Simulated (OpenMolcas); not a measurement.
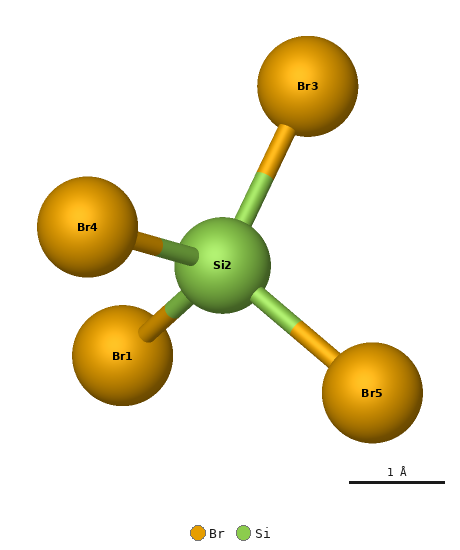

*The input geometry (ball-and-stick view, seen at a tilt; atoms are numbered from 1 in the order of the input).*

SiBr$_{4}$: excited-state calculation (part 1 of 3)

The run: excited-state calculation of SiBr$_{4}$, SMILES Br[Si](Br)(Br)Br. Method and program: CASSCF/ANO-RCC-VDZP, DKH2 (OpenMolcas 26.06).

The geometry comes from this level: PBE0-D4/def2-TZVP.

Input file:
```
* Br4Si CASSCF
&gateway
xbas
Br.ANO-RCC-VDZP
Si.ANO-RCC-VDZP
End of Basis
zmat
Br1
Si2 1 2.193939
Br3 2 2.193969 1 109.46547
Br4 2 2.193985 1 109.46871 3 119.9998
Br5 2 2.193952 1 109.46682 3 -119.99659
End of ZMAT
ricd
&seward
relativistic
R02E00
&rasscf
fileorb
$CurrDir/step1.ScfOrb
spin
1
nactel
8 0 0
inactive
73
ras2
7
ciroot
3 3 1
orblisting
Nothing
```

Machine: 1 thread of AMD EPYC (Zen 3), 192 GiB of memory available, shared host.

Launched with:
```bash
export MOLCAS_MEM=1860
pymolcas step2.input > step2.log
```

The program's output:
```
--- Start Module: gateway ---

                                              &GATEWAY

                       available to each process: 1.9 GB of memory, 1 thread

++    Symmetry information:
      ---------------------

                    Character Table for C1

                             E
                    a        1  x, y, xy, Rz, z, xz, Ry, yz, Rx, I
--

++    Basis set information:
      ----------------------

      Basis set label: BR.ANO-RCC...5S4P2D.

      Electronic valence basis set:
      ------------------
      Associated Effective Charge  35.000000 au
      Associated Actual Charge     35.000000 au
      Nuclear Model: Point charge

      Shell  nPrim  nBasis  Cartesian Spherical Contaminant
         s      20       5        X
         p      17       4        X
         d      11       2                 X

      Basis set label: SI.ANO-RCC...4S3P1D.

      Electronic valence basis set:
      ------------------
      Associated Effective Charge  14.000000 au
      Associated Actual Charge     14.000000 au
      Nuclear Model: Point charge

      Shell  nPrim  nBasis  Cartesian Spherical Contaminant
         s      17       4        X
         p      12       3        X
         d       5       1                 X

      Basis set label: BR.ANO-RCC...5S4P2D.

      Electronic valence basis set:
      ------------------
      Associated Effective Charge  35.000000 au
      Associated Actual Charge     35.000000 au
      Nuclear Model: Point charge

      Shell  nPrim  nBasis  Cartesian Spherical Contaminant
         s      20       5        X
         p      17       4        X
         d      11       2                 X
--

++    Molecular structure info:
      -------------------------

                    ************************************************
                    **** Cartesian Coordinates / bohr, angstrom ****
                    ************************************************

     Center  Label                x              y              z                     x              y              z
        1      BR1              0.000000       0.000000       0.000000              0.000000       0.000000       0.000000
        2      SI2              0.000000       0.000000       4.145944              0.000000       0.000000       2.193939
        3      BR3              3.909025       0.000000       5.527552              2.068567       0.000000       2.925054
        4      BR4             -1.954476       3.385279       5.527783             -1.034264       1.791413       2.925177
        5      BR5             -1.954280      -3.385377       5.527633             -1.034160      -1.791464       2.925097

                    ***************************************
                    *    InterNuclear Distances / bohr    *
                    ***************************************

               1 BR1           2 SI2           3 BR3           4 BR4           5 BR5
    1 BR1      0.000000
    2 SI2      4.145944        0.000000
    3 BR3      6.770104        4.146001        0.000000
    4 BR4      6.770264        4.146031        6.770581        0.000000
    5 BR5      6.770134        4.145968        6.770460        6.770656        0.000000

                    *******************************************
                    *    InterNuclear Distances / angstrom    *
                    *******************************************

               1 BR1           2 SI2           3 BR3           4 BR4           5 BR5
    1 BR1      0.000000
    2 SI2      2.193939        0.000000
    3 BR3      3.582585        2.193969        0.000000
    4 BR4      3.582669        2.193985        3.582837        0.000000
    5 BR5      3.582601        2.193952        3.582773        3.582877        0.000000
--

            Nuclear Potential Energy           1558.35971979 au

--- Stop Module: gateway /rc=_RC_ALL_IS_WELL_ ---
--- Module gateway spent 5 seconds ---

--- Start Module: seward ---

                                              &SEWARD

                       available to each process: 1.9 GB of memory, 1 thread

               SEWARD will generate:
                  Multipole Moment integrals up to order  2
                  Kinetic Energy integrals
                  Nuclear Attraction integrals (point charge)
                  One-Electron Hamiltonian integrals
                  Velocity integrals
                  Relativistic Douglas-Kroll-Hess integrals:
                    - Parametrization         : EXP
                    - DKH order of Hamiltonian: 2
                    - DKH order of Properties : 0
                         - multipole moment operators
                         - electric potential operators
                         - contact operators
                  Orbital angular momentum around (  0.0001  -0.0000   4.1458 )
                  Velocity quadrupole around (  0.0001  -0.0000   4.1458 )
                  Atomic mean-field integrals
                  RI decomposed two-electron repulsion integrals stored Cholesky style
                   - acCD auxiliary basis
                   - CD Threshold:   1.00E-04

                   Integrals are discarded if absolute value <: 1.00E-14
                   Integral cutoff threshold is set to       <: 1.00E-16

            Nuclear Potential Energy           1558.35971979 au

      Basis set specifications :
      Symmetry species         a
      Basis functions          126

--- Stop Module: seward /rc=_RC_ALL_IS_WELL_ ---
--- Module seward spent 9 seconds ---

--- Start Module: rasscf ---

                                              &RASSCF

                       available to each process: 1.9 GB of memory, 1 thread

      Header of the ONEINT file:
      --------------------------

      OrdInt status: non-squared

      Cartesian coordinates in angstrom:
      -----------------------------------------------------
      No.  Label        X            Y            Z
      -----------------------------------------------------
       1   BR1        0.00000000   0.00000000   0.00000000
       2   SI2        0.00000000   0.00000000   2.19393900
       3   BR3        2.06856720   0.00000000   2.92505439
       4   BR4       -1.03426422   1.79141261   2.92517669
       5   BR5       -1.03416035  -1.79146450   2.92509746
      -----------------------------------------------------
      Nuclear repulsion energy = 1558.35971979

++    Wave function specifications:
      -----------------------------

      Number of closed shell electrons         146
      Number of electrons in active shells       8
      Max number of holes in RAS1 space          0
      Max nr of electrons in RAS3 space          0
      Number of inactive orbitals               73
      Number of active orbitals                  7
      Number of secondary orbitals              46
      Spin quantum number                      0.0
      State symmetry                             1
--

++    Orbital specifications:
      -----------------------

      Symmetry species                           1
                                                 a
      Frozen orbitals                            0
      Inactive orbitals                         73
      Active orbitals                            7
      RAS1 orbitals                              0
      RAS2 orbitals                              7
      RAS3 orbitals                              0
      Secondary orbitals                        46
      Deleted orbitals                           0
      Number of basis functions                126
--

++    CI expansion specifications:
      ----------------------------

      Number of CSFs                           490
      Number of spin combinations              630
      Number of determinants                  1225
      Number of root(s) required                 3
      Root chosen for geometry opt.              3
      CI roots used                              1     2     3
      weights                                0.333 0.333 0.333
      highest root included in the CI            3
      max. size of the explicit Hamiltonian    200
--

++    Optimization specifications:
      ----------------------------

      RASSCF algorithm: LK RI/DF
      Maximum number of macro iterations       200
      Maximum number of SX iterations          100
      Threshold for RASSCF energy            1.000E-08
      Threshold for max MO rotation          1.000E-01
      Threshold for max BLB element          1.000E-04
      Level shift parameter                  5.000E-01
      Make Quasi-Newton update
--

      The MO-coefficients are taken from the file:
      step1.ScfOrb
      Title: SCF orbitals

      Total molecular charge    0.00

      ************************************************************************************************************************
      *                                            Wave function control section                                             *
      ************************************************************************************************************************

                                         RASSCF iterations: Energy and convergence statistics
                                         ----------------------------------------------------

          iter iter root      energy       change     param      element    value   shift minimum  type update hh:mm:ss
 Nr of preliminary CI iterations:   3
      Total energies have been shifted. Add               -10000.00 au
        1   1   26    0  -706.82737099    0.00E+00   1.31E-01*  67  81 1 -2.48E-02*  0.31   0.00    SX    NO    0:00:02
        2   3   21    0  -706.83411163   -6.74E-03*  7.52E-02   78  93 1 -1.35E-02*  0.31   0.00    SX    NO    0:00:01
        3   3   19    0  -706.83586039   -1.75E-03*  4.84E-02   78  93 1 -6.91E-03*  0.31   0.00    SX    NO    0:00:01
        4   3   17    0  -706.83666278   -8.02E-04*  4.72E-02   78  93 1 -4.27E-03*  0.31   0.00    SX    NO    0:00:01
        5   3   17    0  -706.83718383   -5.21E-04*  1.76E-01*  78  82 1  2.70E-03*  0.31   2.50    QN   YES    0:00:01
        6   4   16    0  -706.83860086   -1.42E-03*  1.43E-01*  78  93 1  2.30E-03*  0.31   1.69    QN   YES    0:00:01
        7   4   16    0  -706.83930447   -7.04E-04*  1.21E-01*  78  93 1  5.45E-03*  0.31   1.39    QN   YES    0:00:01
        8   4   12    0  -706.83981891   -5.14E-04*  2.32E-01*  78  93 1  6.31E-03*  0.32   2.37    QN   YES    0:00:01
        9   4   13    0  -706.84079091   -9.72E-04* -2.30E-01*  78  93 1  6.66E-03*  0.32   1.72    QN   YES    0:00:01
       10   4   13    0  -706.84166172   -8.71E-04* -1.12E-01*  78  93 1  6.15E-03*  0.32   1.41    QN   YES    0:00:01
       11   4   14    0  -706.84264090   -9.79E-04* -1.05E-01*  78  82 1 -4.23E-03*  0.32   2.03    QN   YES    0:00:01
       12   4   17    0  -706.84435921   -1.72E-03* -1.05E-01*  71  77 1  3.25E-03*  0.32   1.76    QN   YES    0:00:01
       13   4   22    0  -706.84593210   -1.57E-03* -1.22E-01*  78  93 1 -4.11E-03*  0.32   1.82    QN   YES    0:00:01
       14   4   16    0  -706.84739379   -1.46E-03* -1.54E-01*  78  93 1 -7.24E-03*  0.32   2.03    QN   YES    0:00:01
       15   4   15    0  -706.84906413   -1.67E-03* -1.53E-01*  78  93 1 -9.64E-03*  0.32   1.92    QN   YES    0:00:01
       16   4   19    0  -706.85083680   -1.77E-03* -1.14E-01*  78  93 1 -1.06E-02*  0.32   1.79    QN   YES    0:00:01
       17   5   28    0  -706.85276314   -1.93E-03* -9.12E-02   78  93 1 -9.16E-03*  0.32   1.99    QN   YES    0:00:01
       18   5   12    0  -706.85489857   -2.14E-03* -5.22E-02   78  93 1 -5.29E-03*  0.32   1.87    QN   YES    0:00:01
       19   4   14    0  -706.85650239   -1.60E-03*  8.73E-02   78  99 1  3.41E-03*  0.32   1.62    QN   YES    0:00:01
       20   4   15    0  -706.85713722   -6.35E-04*  5.02E-02   78  99 1  3.25E-03*  0.32   1.03    QN   YES    0:00:01
       21   4   13    0  -706.85754869   -4.11E-04*  3.05E-02   78  93 1  2.90E-03*  0.33   1.13    QN   YES    0:00:01
       22   4   13    0  -706.85769481   -1.46E-04*  4.80E-02   78  99 1  2.29E-03*  0.33   1.81    SX   YES    0:00:01
       23   4   13    0  -706.85900644   -1.31E-03* -1.70E-01*  66  77 1  1.72E-03*  0.33   2.50    QN   YES    0:00:01
       24   7   19    0  -706.86245148   -3.45E-03* -9.44E-02   69  79 1 -5.48E-03*  0.35   1.22    QN   YES    0:00:01
       25   5   17    0  -706.86343472   -9.83E-04*  5.03E-02   69  79 1 -5.31E-03*  0.36   0.87    QN   YES    0:00:01
       26   4   16    0  -706.86465536   -1.22E-03*  5.05E-02   69  79 1 -4.30E-03*  0.36   1.42    QN   YES    0:00:01
       27   4   19    0  -706.86618780   -1.53E-03*  6.19E-02   78  99 1 -3.32E-03*  0.36   1.89    QN   YES    0:00:01
       28   4   18    0  -706.86777344   -1.59E-03*  4.49E-02   69  80 1 -2.36E-03*  0.36   1.53    QN   YES    0:00:01
       29   4   18    0  -706.86838083   -6.07E-04*  2.33E-02   69  80 1 -1.74E-03*  0.36   1.45    QN   YES    0:00:01
       30   4   17    0  -706.86863544   -2.55E-04* -1.20E-02   69  77 1  1.11E-03*  0.36   1.56    QN   YES    0:00:01
       31   6   16    0  -706.86880159   -1.66E-04* -1.55E-02   69  77 1  9.97E-04*  0.36   1.43    QN   YES    0:00:01
       32   4   16    0  -706.86889244   -9.09E-05*  1.27E-02   69  80 1  1.04E-03*  0.36   1.47    QN   YES    0:00:01
       33   4   15    0  -706.86894100   -4.86E-05*  6.93E-03   69  80 1  6.40E-04*  0.36   1.44    QN   YES    0:00:01
       34   4   14    0  -706.86896694   -2.59E-05*  6.95E-03   78  99 1 -7.02E-04*  0.36   1.31    QN   YES    0:00:01
       35   5   15    0  -706.86898234   -1.54E-05*  4.56E-03   78  99 1 -4.07E-04*  0.36   1.41    QN   YES    0:00:01
       36   4   14    0  -706.86899201   -9.67E-06* -3.99E-03   69  80 1 -3.93E-04*  0.36   1.69    QN   YES    0:00:01
       37   4   13    0  -706.86899766   -5.66E-06*  2.46E-03   69  80 1 -2.33E-04*  0.36   1.48    QN   YES    0:00:01
       38   4   12    0  -706.86900014   -2.47E-06*  1.77E-03   78  91 1 -1.02E-04*  0.36   1.58    QN   YES    0:00:01
       39   4   11    0  -706.86900151   -1.37E-06* -1.14E-03   69  80 1  8.35E-05   0.36   1.53    QN   YES    0:00:01
       40   5   11    0  -706.86900228   -7.67E-07* -1.28E-03   69  80 1  1.06E-04*  0.36   1.63    QN   YES    0:00:01
       41   3   11    0  -706.86900281   -5.30E-07* -8.52E-04   69  80 1  6.33E-05   0.36   1.58    QN   YES    0:00:01
       42   4   11    0  -706.86900314   -3.33E-07*  6.82E-04   69  78 1 -4.09E-05   0.36   1.64    QN   YES    0:00:01
       43   4   10    0  -706.86900335   -2.11E-07*  5.57E-04   69  80 1 -3.53E-05   0.36   1.63    QN   YES    0:00:01
       44   3    9    0  -706.86900348   -1.34E-07* -6.74E-04   69  80 1 -3.92E-05   0.36   1.70    QN   YES    0:00:01
       45   3   10    0  -706.86900358   -9.67E-08*  7.00E-04   78  87 1  2.68E-05   0.36   1.71    QN   YES    0:00:01
       46   3   10    0  -706.86900365   -7.43E-08*  7.65E-04   69  78 1  2.01E-05   0.36   1.65    QN   YES    0:00:01
       47   3    9    0  -706.86900372   -6.36E-08*  8.67E-04   78  88 1  2.51E-05   0.36   1.80    QN   YES    0:00:01
       48   3   10    0  -706.86900378   -6.61E-08* -1.13E-03   78  88 1  2.80E-05   0.36   1.98    QN   YES    0:00:01
       49   3   10    0  -706.86900387   -8.14E-08* -1.44E-03   78  88 1  2.59E-05   0.36   1.91    QN   YES    0:00:01
       50   3   10    0  -706.86900396   -9.80E-08* -1.65E-03   69  78 1 -3.12E-05   0.36   1.99    QN   YES    0:00:01
       51   3   10    0  -706.86900407   -1.04E-07*  1.55E-03   78  87 1 -2.63E-05   0.36   1.85    QN   YES    0:00:01
       52   4   10    0  -706.86900416   -9.32E-08*  1.40E-03   69  80 1 -2.42E-05   0.36   1.73    QN   YES    0:00:01
       53   3   10    0  -706.86900424   -7.55E-08*  1.47E-03   73  80 1 -2.05E-05   0.36   1.77    QN   YES    0:00:01
       54   3   10    0  -706.86900431   -6.92E-08*  1.93E-03   78  88 1 -2.16E-05   0.36   1.92    QN   YES    0:00:01
       55   3   10    0  -706.86900439   -8.02E-08*  2.79E-03   78  88 1 -2.46E-05   0.36   2.00    QN   YES    0:00:01
       56   3   10    0  -706.86900449   -1.04E-07*  4.00E-03   69  80 1  2.63E-05   0.36   2.02    QN   YES    0:00:01
       57   4   11    0  -706.86900463   -1.37E-07* -5.05E-03   69  80 1  3.03E-05   0.36   1.96    QN   YES    0:00:01
       58   3   10    0  -706.86900479   -1.62E-07* -5.19E-03   72  81 1  2.75E-05   0.36   1.90    QN   YES    0:00:01
       59   3   10    0  -706.86900495   -1.61E-07* -3.89E-03   69  78 1 -2.64E-05   0.36   1.75    QN   YES    0:00:01
       60   3   10    0  -706.86900507   -1.21E-07*  2.00E-03   69  79 1  2.17E-05   0.36   1.65    QN   YES    0:00:01
       61   3    9    0  -706.86900514   -6.66E-08*  7.30E-04   69  80 1 -1.47E-05   0.36   1.50    QN   YES    0:00:01
       62   3    9    0  -706.86900517   -3.04E-08*  2.81E-04   78 115 1 -1.19E-05   0.36   1.30    QN   YES    0:00:01
       63   5    8    0  -706.86900518   -1.09E-08*  1.68E-04   78 115 1 -7.18E-06   0.36   1.39    QN   YES    0:00:01
       64   1    7    0  -706.86900518   -4.05E-09  -9.62E-05   74 105 1 -3.73E-06   0.36   1.24    QN   YES    0:00:01
      Convergence after 64 iterations
       65   3    7    0  -706.86900519   -2.53E-09  -9.62E-05   78  96 1  4.13E-06   0.36   1.24    QN   YES    0:00:01

      ************************************************************************************************************************
                                                      Wave function printout:
                       occupation of active orbitals, and spin coupling of open shells (u,d: Spin up or down)
      ************************************************************************************************************************

      Note: transformation to natural orbitals
      has been made, which may change the order of the CSFs.

      printout of CI-coefficients larger than  0.05 for root  1
      energy=  -10707.031734
      conf/sym  1111111     Coeff  Weight
             1  2222000  -0.98951 0.97912
           134  2022020   0.06170 0.00381
           227  uu220dd   0.07397 0.00547

      printout of CI-coefficients larger than  0.05 for root  2
      energy=  -10706.788115
      conf/sym  1111111     Coeff  Weight
             2  222ud00   0.98932 0.97876
           135  202ud20  -0.06126 0.00375
           229  uu2uddd  -0.06117 0.00374

      printout of CI-coefficients larger than  0.05 for root  3
      energy=  -10706.787167
      conf/sym  1111111     Coeff  Weight
            11  22u2d00  -0.99045 0.98099
           277  20u2d20   0.06166 0.00380
           456  uuu2ddd   0.06087 0.00371

      Natural orbitals and occupation numbers for root  1
      sym 1:   1.984284   1.976826   1.999554   1.999526   0.001087   0.022422   0.016301

      Natural orbitals and occupation numbers for root  2
      sym 1:   1.982828   1.978921   1.999974   1.003272   0.998984   0.020379   0.015642
```

Timing: the OpenMolcas run behind this (5 atoms in its input) took 94 s of wall time on one thread of AMD EPYC 7R43 (Zen 3). The machine was shared with other jobs.
